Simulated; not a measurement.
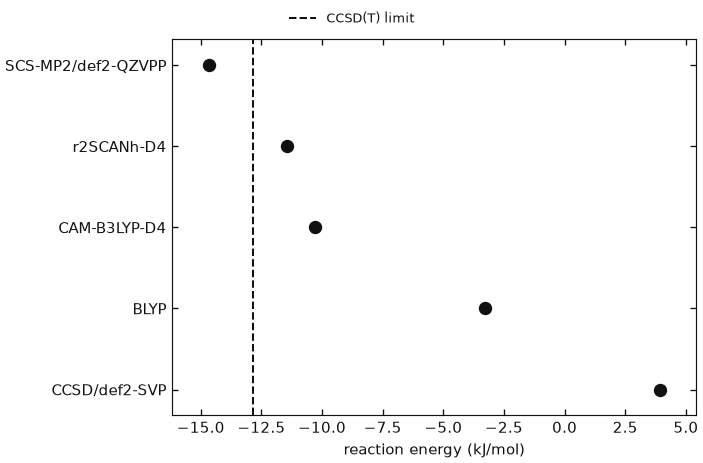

Electronic reaction energy of B₂H₃SCl (SBBCl) + CH₆AlNO (C[NH][AlH][OH]) → B₂H₃Cl (BBCl) + CH₆AlNOS (C[NH][Al]([OH])[SH]) (SMILES in brackets) at several levels (functionals in def2-TZVPP unless a basis is named), isolated molecules at PBE0-D4 triple-zeta geometries, minima by their frequencies, no zero-point or thermal terms. The line is frozen-core CCSD(T) at the basis limit (MP2 extrapolated from triple and quadruple zeta, plus CCSD(T) less MP2 in a smaller set). No dispersion term is added to BLYP. The distance of SCS-MP2/def2-QZVPP and CCSD/def2-SVP to the limit includes basis error.

> What range do the values span, the line included?

From −14.7 kJ/mol (SCS-MP2/def2-QZVPP) to 3.9 kJ/mol (CCSD/def2-SVP).

> Give the values.

```tsv
level	kJ/mol	less CCSD(T) limit
SCS-MP2/def2-QZVPP	−14.7	−1.8
r2SCANh-D4	−11.5	1.4
CAM-B3LYP-D4	−10.3	2.6
BLYP	−3.3	9.6
CCSD/def2-SVP	3.9	16.8
CCSD(T) limit	−12.9	0.0
```

Note: one conformer of each flexible molecule.
